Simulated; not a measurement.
# AlCl$_{3}$: molecular dynamics (part 1 of 2)

AlCl$_{3}$, computed with RKS PBE0-D4/cc-pVDZ.

It belongs to a series of runs on one base structure; here: dynamics from the start. Figures and captions count atoms from 1; the log counts them from 0 in places.

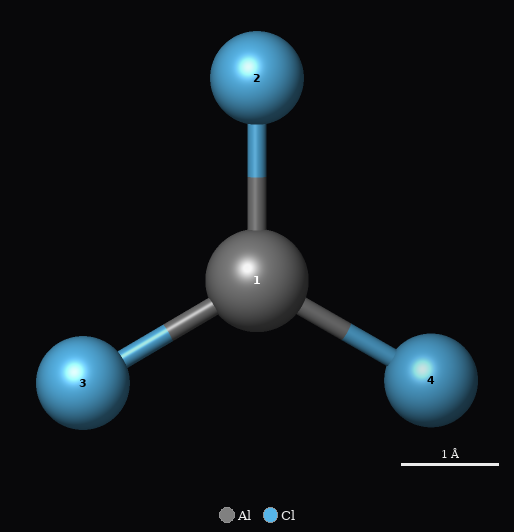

**Figure 1.** The input geometry (ball-and-stick view, seen on its broad side; atoms are numbered from 1 in the order of the input). Sticks mark near contacts. Bond lengths as drawn: Al–Cl 2.10 Å.

Key numbers

- outcome: finished
- mean temperature over the second half: 714 K
- trajectory: 150 steps, 150 fs
- ensemble: nvt_langevin
- temperature in the input: 1000.0 K
- time step: 1.0 fs
- potential energy (last step): −44155.3255 eV
- mean-field energy (last step): −44155.2058 eV
- largest force (length of the vector) (last step): 1.175 eV/Å
- hardware: 1 thread of Arm Neoverse V1, 24 GiB of memory available, shared host
- wall time: 8 min
- peak memory: 0.15 GiB

Remarks

So short a trajectory is not equilibrated. The logged temperature at the start can lie below the typed one, since it is counted over all degrees of freedom.

Input file
```yaml
crystal:
  periodic: [false, false, false]
  atoms:
    - { symbol: Al, position_ang: [0.0, 0.0, -1.1e-05] }
    - { symbol: Cl, position_ang: [0.0, 0.0, 2.096605] }
    - { symbol: Cl, position_ang: [1.815733, 0.0, -1.048297] }
    - { symbol: Cl, position_ang: [-1.815733, 0.0, -1.048297] }
basis:
  gaussian: { orbitals: cc-pVDZ }
hamiltonian:
  xc: pbe0
  dispersion: d4
md:
  timestep: 1.0
  n_steps: 150
  ensemble: nvt_langevin
  temperature: 1000.0
  initial_velocities: maxwell_boltzmann
  seed: 796033
  friction: 0.01
```

Launched with:
```bash
dft run input.yaml --threads 1 --pin off --max-ram 2048MiB --backend cpu --events-out ev --progress --plain --runs-dir out
```

What the program printed
```
Engine: dft, aarch64-unknown-linux-gnu
Functional definition: PBE0
  parameter a = 0.25
  parameter kappa = 0.804
  parameter beta = 0.06672455060314922
  exchange = (1 - a)*pbe_x(kappa = kappa, mu = beta*pi^2/3) + a*exact_x
  correlation = pbe_c(beta = beta)
815 factors; integrals over basis functions are off by at most 3.4e-4 eV
mean field evaluation 1: about -44154.4036 eV, gradient 1.9e1 eV
mean field evaluation 2: about -44154.3088 eV, gradient 2.0e1 eV
mean field evaluation 4: about -44155.4263 eV, gradient 2.6e-1 eV
mean field evaluation 8: about -44155.4288 eV, gradient 1.4e-3 eV
mean field -44155.42879612 eV, -1622.6820786327 hartree, gradient 1.4e-5 eV, S^2 0.000000; 0 other end points of the search recorded, 0 dependent functions left out
the calculation of the forces begins
reference -44155.42882117 eV, -1622.6820795535 hartree; 32, 32 occupied and 40, 40 virtual orbitals, 815 factors
md step     0: t =     0.00 fs  T =   750.0 K  F+E_penalty+E_count = -44155.54872171 eV  E_kin = 0.387780 eV  (23 SCF iters)
these checks for a lower state are left out or cut short: starts, cluster_reference, orbital_swaps, neighbouring_geometries, increment
815 factors; integrals over basis functions are off by at most 3.3e-4 eV
mean field evaluation 16: about -44155.4260 eV, gradient 3.9e-4 eV
mean field -44155.42770164 eV, -1622.6820384116 hartree, gradient 1.2e-5 eV, S^2 0.000000; 0 other end points of the search recorded, 0 dependent functions left out
the calculation of the forces begins
reference -44155.42772671 eV, -1622.6820393327 hartree; 32, 32 occupied and 40, 40 virtual orbitals, 815 factors
md step     1: t =     1.00 fs  T =   549.1 K  F+E_penalty+E_count = -44155.54768181 eV  E_kin = 0.283931 eV  (24 SCF iters)
[... from here on the SCF iterations and repeated set-up lines of each step are left out, up to the last step ...]
md step     2: t =     2.00 fs  T =   606.5 K  F+E_penalty+E_count = -44155.54450785 eV  E_kin = 0.313581 eV  (24 SCF iters)
md step     3: t =     3.00 fs  T =   597.7 K  F+E_penalty+E_count = -44155.53896720 eV  E_kin = 0.309049 eV  (22 SCF iters)
md step     4: t =     4.00 fs  T =   567.6 K  F+E_penalty+E_count = -44155.53164574 eV  E_kin = 0.293482 eV  (23 SCF iters)
md step     5: t =     5.00 fs  T =   519.6 K  F+E_penalty+E_count = -44155.52271684 eV  E_kin = 0.268668 eV  (23 SCF iters)
md step     6: t =     6.00 fs  T =   602.0 K  F+E_penalty+E_count = -44155.51135599 eV  E_kin = 0.311233 eV  (23 SCF iters)
md step     7: t =     7.00 fs  T =   567.3 K  F+E_penalty+E_count = -44155.49857012 eV  E_kin = 0.293291 eV  (23 SCF iters)
md step     8: t =     8.00 fs  T =   546.4 K  F+E_penalty+E_count = -44155.48496006 eV  E_kin = 0.282485 eV  (23 SCF iters)
md step     9: t =     9.00 fs  T =   478.0 K  F+E_penalty+E_count = -44155.47155999 eV  E_kin = 0.247161 eV  (23 SCF iters)
md step    10: t =    10.00 fs  T =   460.1 K  F+E_penalty+E_count = -44155.46110312 eV  E_kin = 0.237884 eV  (20 SCF iters)
md step    11: t =    11.00 fs  T =   364.3 K  F+E_penalty+E_count = -44155.45419813 eV  E_kin = 0.188366 eV  (20 SCF iters)
md step    12: t =    12.00 fs  T =   356.1 K  F+E_penalty+E_count = -44155.45065330 eV  E_kin = 0.184137 eV  (20 SCF iters)
md step    13: t =    13.00 fs  T =   379.9 K  F+E_penalty+E_count = -44155.44847851 eV  E_kin = 0.196412 eV  (20 SCF iters)
md step    14: t =    14.00 fs  T =   323.6 K  F+E_penalty+E_count = -44155.44699335 eV  E_kin = 0.167297 eV  (19 SCF iters)
md step    15: t =    15.00 fs  T =   318.7 K  F+E_penalty+E_count = -44155.44706300 eV  E_kin = 0.164804 eV  (20 SCF iters)
md step    16: t =    16.00 fs  T =   339.8 K  F+E_penalty+E_count = -44155.44854275 eV  E_kin = 0.175690 eV  (20 SCF iters)
md step    17: t =    17.00 fs  T =   355.6 K  F+E_penalty+E_count = -44155.45339030 eV  E_kin = 0.183874 eV  (20 SCF iters)
md step    18: t =    18.00 fs  T =   349.9 K  F+E_penalty+E_count = -44155.46170935 eV  E_kin = 0.180888 eV  (23 SCF iters)
md step    19: t =    19.00 fs  T =   507.6 K  F+E_penalty+E_count = -44155.47031953 eV  E_kin = 0.262474 eV  (23 SCF iters)
md step    20: t =    20.00 fs  T =   512.0 K  F+E_penalty+E_count = -44155.47829094 eV  E_kin = 0.264750 eV  (22 SCF iters)
md step    21: t =    21.00 fs  T =   494.1 K  F+E_penalty+E_count = -44155.48519555 eV  E_kin = 0.255482 eV  (22 SCF iters)
md step    22: t =    22.00 fs  T =   499.4 K  F+E_penalty+E_count = -44155.49008124 eV  E_kin = 0.258225 eV  (22 SCF iters)
md step    23: t =    23.00 fs  T =   549.4 K  F+E_penalty+E_count = -44155.49292046 eV  E_kin = 0.284037 eV  (22 SCF iters)
md step    24: t =    24.00 fs  T =   580.7 K  F+E_penalty+E_count = -44155.49385212 eV  E_kin = 0.300258 eV  (22 SCF iters)
md step    25: t =    25.00 fs  T =   593.2 K  F+E_penalty+E_count = -44155.49216883 eV  E_kin = 0.306721 eV  (23 SCF iters)
md step    26: t =    26.00 fs  T =   567.9 K  F+E_penalty+E_count = -44155.48824445 eV  E_kin = 0.293635 eV  (22 SCF iters)
md step    27: t =    27.00 fs  T =   508.2 K  F+E_penalty+E_count = -44155.48295592 eV  E_kin = 0.262740 eV  (22 SCF iters)
md step    28: t =    28.00 fs  T =   487.4 K  F+E_penalty+E_count = -44155.47633909 eV  E_kin = 0.251981 eV  (22 SCF iters)
md step    29: t =    29.00 fs  T =   454.8 K  F+E_penalty+E_count = -44155.46831764 eV  E_kin = 0.235161 eV  (22 SCF iters)
md step    30: t =    30.00 fs  T =   442.7 K  F+E_penalty+E_count = -44155.45955741 eV  E_kin = 0.228894 eV  (22 SCF iters)
md step    31: t =    31.00 fs  T =   361.5 K  F+E_penalty+E_count = -44155.45103707 eV  E_kin = 0.186916 eV  (24 SCF iters)
md step    32: t =    32.00 fs  T =   296.7 K  F+E_penalty+E_count = -44155.44251870 eV  E_kin = 0.153385 eV  (20 SCF iters)
md step    33: t =    33.00 fs  T =   270.3 K  F+E_penalty+E_count = -44155.43306464 eV  E_kin = 0.139737 eV  (20 SCF iters)
md step    34: t =    34.00 fs  T =   296.5 K  F+E_penalty+E_count = -44155.42255920 eV  E_kin = 0.153326 eV  (22 SCF iters)
md step    35: t =    35.00 fs  T =   254.7 K  F+E_penalty+E_count = -44155.41200736 eV  E_kin = 0.131690 eV  (20 SCF iters)
md step    36: t =    36.00 fs  T =   238.3 K  F+E_penalty+E_count = -44155.40233368 eV  E_kin = 0.123193 eV  (21 SCF iters)
md step    37: t =    37.00 fs  T =   268.5 K  F+E_penalty+E_count = -44155.39306317 eV  E_kin = 0.138828 eV  (21 SCF iters)
md step    38: t =    38.00 fs  T =   290.6 K  F+E_penalty+E_count = -44155.38452240 eV  E_kin = 0.150259 eV  (20 SCF iters)
md step    39: t =    39.00 fs  T =   275.9 K  F+E_penalty+E_count = -44155.37664762 eV  E_kin = 0.142634 eV  (20 SCF iters)
md step    40: t =    40.00 fs  T =   234.3 K  F+E_penalty+E_count = -44155.36962730 eV  E_kin = 0.121168 eV  (20 SCF iters)
md step    41: t =    41.00 fs  T =   191.2 K  F+E_penalty+E_count = -44155.36310403 eV  E_kin = 0.098871 eV  (20 SCF iters)
md step    42: t =    42.00 fs  T =   127.5 K  F+E_penalty+E_count = -44155.35631496 eV  E_kin = 0.065931 eV  (21 SCF iters)
md step    43: t =    43.00 fs  T =   136.1 K  F+E_penalty+E_count = -44155.35016286 eV  E_kin = 0.070360 eV  (20 SCF iters)
md step    44: t =    44.00 fs  T =   184.7 K  F+E_penalty+E_count = -44155.34375658 eV  E_kin = 0.095485 eV  (17 SCF iters)
md step    45: t =    45.00 fs  T =   185.4 K  F+E_penalty+E_count = -44155.33750205 eV  E_kin = 0.095874 eV  (18 SCF iters)
md step    46: t =    46.00 fs  T =   179.6 K  F+E_penalty+E_count = -44155.33324101 eV  E_kin = 0.092862 eV  (17 SCF iters)
md step    47: t =    47.00 fs  T =   172.7 K  F+E_penalty+E_count = -44155.32994342 eV  E_kin = 0.089279 eV  (17 SCF iters)
md step    48: t =    48.00 fs  T =   221.1 K  F+E_penalty+E_count = -44155.32846699 eV  E_kin = 0.114314 eV  (17 SCF iters)
md step    49: t =    49.00 fs  T =   251.4 K  F+E_penalty+E_count = -44155.33062446 eV  E_kin = 0.129967 eV  (21 SCF iters)
md step    50: t =    50.00 fs  T =   354.9 K  F+E_penalty+E_count = -44155.33709153 eV  E_kin = 0.183521 eV  (20 SCF iters)
md step    51: t =    51.00 fs  T =   418.7 K  F+E_penalty+E_count = -44155.34867937 eV  E_kin = 0.216486 eV  (22 SCF iters)
md step    52: t =    52.00 fs  T =   368.9 K  F+E_penalty+E_count = -44155.36203173 eV  E_kin = 0.190749 eV  (22 SCF iters)
md step    53: t =    53.00 fs  T =   431.1 K  F+E_penalty+E_count = -44155.37426718 eV  E_kin = 0.222878 eV  (21 SCF iters)
md step    54: t =    54.00 fs  T =   488.4 K  F+E_penalty+E_count = -44155.38589445 eV  E_kin = 0.252501 eV  (21 SCF iters)
md step    55: t =    55.00 fs  T =   412.0 K  F+E_penalty+E_count = -44155.39607990 eV  E_kin = 0.212998 eV  (22 SCF iters)
md step    56: t =    56.00 fs  T =   407.8 K  F+E_penalty+E_count = -44155.40468109 eV  E_kin = 0.210828 eV  (21 SCF iters)
md step    57: t =    57.00 fs  T =   450.7 K  F+E_penalty+E_count = -44155.41154782 eV  E_kin = 0.233005 eV  (21 SCF iters)
md step    58: t =    58.00 fs  T =   349.3 K  F+E_penalty+E_count = -44155.41588055 eV  E_kin = 0.180599 eV  (22 SCF iters)
md step    59: t =    59.00 fs  T =   375.7 K  F+E_penalty+E_count = -44155.41886413 eV  E_kin = 0.194266 eV  (21 SCF iters)
md step    60: t =    60.00 fs  T =   398.3 K  F+E_penalty+E_count = -44155.42060249 eV  E_kin = 0.205939 eV  (22 SCF iters)
md step    61: t =    61.00 fs  T =   422.7 K  F+E_penalty+E_count = -44155.42088276 eV  E_kin = 0.218539 eV  (21 SCF iters)
md step    62: t =    62.00 fs  T =   374.0 K  F+E_penalty+E_count = -44155.41914591 eV  E_kin = 0.193349 eV  (23 SCF iters)
md step    63: t =    63.00 fs  T =   398.2 K  F+E_penalty+E_count = -44155.41505899 eV  E_kin = 0.205902 eV  (21 SCF iters)
md step    64: t =    64.00 fs  T =   314.9 K  F+E_penalty+E_count = -44155.40952561 eV  E_kin = 0.162809 eV  (23 SCF iters)
md step    65: t =    65.00 fs  T =   286.3 K  F+E_penalty+E_count = -44155.40271566 eV  E_kin = 0.148016 eV  (20 SCF iters)
md step    66: t =    66.00 fs  T =   290.1 K  F+E_penalty+E_count = -44155.39542005 eV  E_kin = 0.149997 eV  (20 SCF iters)
md step    67: t =    67.00 fs  T =   312.2 K  F+E_penalty+E_count = -44155.38850487 eV  E_kin = 0.161418 eV  (20 SCF iters)
md step    68: t =    68.00 fs  T =   286.9 K  F+E_penalty+E_count = -44155.38087571 eV  E_kin = 0.148328 eV  (21 SCF iters)
md step    69: t =    69.00 fs  T =   268.8 K  F+E_penalty+E_count = -44155.37373946 eV  E_kin = 0.138974 eV  (21 SCF iters)
md step    70: t =    70.00 fs  T =   303.3 K  F+E_penalty+E_count = -44155.36923550 eV  E_kin = 0.156833 eV  (17 SCF iters)
md step    71: t =    71.00 fs  T =   350.0 K  F+E_penalty+E_count = -44155.36739174 eV  E_kin = 0.180957 eV  (18 SCF iters)
md step    72: t =    72.00 fs  T =   433.2 K  F+E_penalty+E_count = -44155.36673475 eV  E_kin = 0.223961 eV  (18 SCF iters)
md step    73: t =    73.00 fs  T =   333.6 K  F+E_penalty+E_count = -44155.36787484 eV  E_kin = 0.172490 eV  (17 SCF iters)
md step    74: t =    74.00 fs  T =   324.6 K  F+E_penalty+E_count = -44155.37320846 eV  E_kin = 0.167839 eV  (18 SCF iters)
md step    75: t =    75.00 fs  T =   328.5 K  F+E_penalty+E_count = -44155.38125747 eV  E_kin = 0.169844 eV  (20 SCF iters)
md step    76: t =    76.00 fs  T =   278.5 K  F+E_penalty+E_count = -44155.38983425 eV  E_kin = 0.144008 eV  (21 SCF iters)
md step    77: t =    77.00 fs  T =   350.7 K  F+E_penalty+E_count = -44155.39932237 eV  E_kin = 0.181344 eV  (20 SCF iters)
md step    78: t =    78.00 fs  T =   414.2 K  F+E_penalty+E_count = -44155.40935372 eV  E_kin = 0.214177 eV  (24 SCF iters)
md step    79: t =    79.00 fs  T =   417.9 K  F+E_penalty+E_count = -44155.41764324 eV  E_kin = 0.216066 eV  (22 SCF iters)
md step    80: t =    80.00 fs  T =   416.1 K  F+E_penalty+E_count = -44155.42338789 eV  E_kin = 0.215138 eV  (22 SCF iters)
md step    81: t =    81.00 fs  T =   487.0 K  F+E_penalty+E_count = -44155.42695335 eV  E_kin = 0.251806 eV  (22 SCF iters)
md step    82: t =    82.00 fs  T =   538.7 K  F+E_penalty+E_count = -44155.42779285 eV  E_kin = 0.278547 eV  (22 SCF iters)
md step    83: t =    83.00 fs  T =   481.2 K  F+E_penalty+E_count = -44155.42550876 eV  E_kin = 0.248803 eV  (22 SCF iters)
md step    84: t =    84.00 fs  T =   443.8 K  F+E_penalty+E_count = -44155.42052888 eV  E_kin = 0.229466 eV  (22 SCF iters)
md step    85: t =    85.00 fs  T =   360.7 K  F+E_penalty+E_count = -44155.41443851 eV  E_kin = 0.186489 eV  (24 SCF iters)
md step    86: t =    86.00 fs  T =   334.4 K  F+E_penalty+E_count = -44155.40892676 eV  E_kin = 0.172874 eV  (20 SCF iters)
md step    87: t =    87.00 fs  T =   315.7 K  F+E_penalty+E_count = -44155.40413374 eV  E_kin = 0.163248 eV  (21 SCF iters)
md step    88: t =    88.00 fs  T =   309.3 K  F+E_penalty+E_count = -44155.40046146 eV  E_kin = 0.159914 eV  (20 SCF iters)
md step    89: t =    89.00 fs  T =   335.9 K  F+E_penalty+E_count = -44155.39785476 eV  E_kin = 0.173663 eV  (21 SCF iters)
md step    90: t =    90.00 fs  T =   308.0 K  F+E_penalty+E_count = -44155.39586870 eV  E_kin = 0.159248 eV  (18 SCF iters)
md step    91: t =    91.00 fs  T =   332.3 K  F+E_penalty+E_count = -44155.39419696 eV  E_kin = 0.171791 eV  (18 SCF iters)
md step    92: t =    92.00 fs  T =   377.8 K  F+E_penalty+E_count = -44155.39345978 eV  E_kin = 0.195324 eV  (18 SCF iters)
md step    93: t =    93.00 fs  T =   386.7 K  F+E_penalty+E_count = -44155.39513522 eV  E_kin = 0.199925 eV  (18 SCF iters)
md step    94: t =    94.00 fs  T =   367.8 K  F+E_penalty+E_count = -44155.39945926 eV  E_kin = 0.190160 eV  (20 SCF iters)
md step    95: t =    95.00 fs  T =   447.0 K  F+E_penalty+E_count = -44155.40464450 eV  E_kin = 0.231100 eV  (21 SCF iters)
md step    96: t =    96.00 fs  T =   450.4 K  F+E_penalty+E_count = -44155.40879512 eV  E_kin = 0.232867 eV  (20 SCF iters)
md step    97: t =    97.00 fs  T =   477.2 K  F+E_penalty+E_count = -44155.41268248 eV  E_kin = 0.246706 eV  (20 SCF iters)
md step    98: t =    98.00 fs  T =   512.4 K  F+E_penalty+E_count = -44155.41679565 eV  E_kin = 0.264914 eV  (20 SCF iters)
md step    99: t =    99.00 fs  T =   512.1 K  F+E_penalty+E_count = -44155.42192520 eV  E_kin = 0.264778 eV  (20 SCF iters)
md step   100: t =   100.00 fs  T =   454.7 K  F+E_penalty+E_count = -44155.42802736 eV  E_kin = 0.235101 eV  (21 SCF iters)
md step   101: t =   101.00 fs  T =   534.2 K  F+E_penalty+E_count = -44155.43450036 eV  E_kin = 0.276186 eV  (20 SCF iters)
md step   102: t =   102.00 fs  T =   518.7 K  F+E_penalty+E_count = -44155.44150106 eV  E_kin = 0.268193 eV  (20 SCF iters)
md step   103: t =   103.00 fs  T =   670.4 K  F+E_penalty+E_count = -44155.44927743 eV  E_kin = 0.346631 eV  (23 SCF iters)
md step   104: t =   104.00 fs  T =   656.4 K  F+E_penalty+E_count = -44155.45685939 eV  E_kin = 0.339373 eV  (23 SCF iters)
md step   105: t =   105.00 fs  T =   846.4 K  F+E_penalty+E_count = -44155.46388248 eV  E_kin = 0.437637 eV  (22 SCF iters)
md step   106: t =   106.00 fs  T =   859.9 K  F+E_penalty+E_count = -44155.47167969 eV  E_kin = 0.444627 eV  (22 SCF iters)
md step   107: t =   107.00 fs  T =   942.7 K  F+E_penalty+E_count = -44155.48005412 eV  E_kin = 0.487424 eV  (22 SCF iters)
md step   108: t =   108.00 fs  T =   999.0 K  F+E_penalty+E_count = -44155.48706320 eV  E_kin = 0.516506 eV  (22 SCF iters)
md step   109: t =   109.00 fs  T =  1070.7 K  F+E_penalty+E_count = -44155.49086725 eV  E_kin = 0.553576 eV  (22 SCF iters)
md step   110: t =   110.00 fs  T =  1265.3 K  F+E_penalty+E_count = -44155.49036555 eV  E_kin = 0.654207 eV  (22 SCF iters)
md step   111: t =   111.00 fs  T =  1270.5 K  F+E_penalty+E_count = -44155.48503542 eV  E_kin = 0.656894 eV  (22 SCF iters)
md step   112: t =   112.00 fs  T =  1152.6 K  F+E_penalty+E_count = -44155.47526899 eV  E_kin = 0.595962 eV  (22 SCF iters)
md step   113: t =   113.00 fs  T =  1156.6 K  F+E_penalty+E_count = -44155.46217471 eV  E_kin = 0.598012 eV  (22 SCF iters)
md step   114: t =   114.00 fs  T =  1200.9 K  F+E_penalty+E_count = -44155.44748708 eV  E_kin = 0.620894 eV  (23 SCF iters)
md step   115: t =   115.00 fs  T =  1268.0 K  F+E_penalty+E_count = -44155.43183647 eV  E_kin = 0.655632 eV  (22 SCF iters)
md step   116: t =   116.00 fs  T =  1206.7 K  F+E_penalty+E_count = -44155.41599880 eV  E_kin = 0.623904 eV  (23 SCF iters)
md step   117: t =   117.00 fs  T =  1053.7 K  F+E_penalty+E_count = -44155.40113112 eV  E_kin = 0.544780 eV  (22 SCF iters)
md step   118: t =   118.00 fs  T =   934.0 K  F+E_penalty+E_count = -44155.38894505 eV  E_kin = 0.482928 eV  (22 SCF iters)
md step   119: t =   119.00 fs  T =   846.1 K  F+E_penalty+E_count = -44155.37999188 eV  E_kin = 0.437489 eV  (22 SCF iters)
```
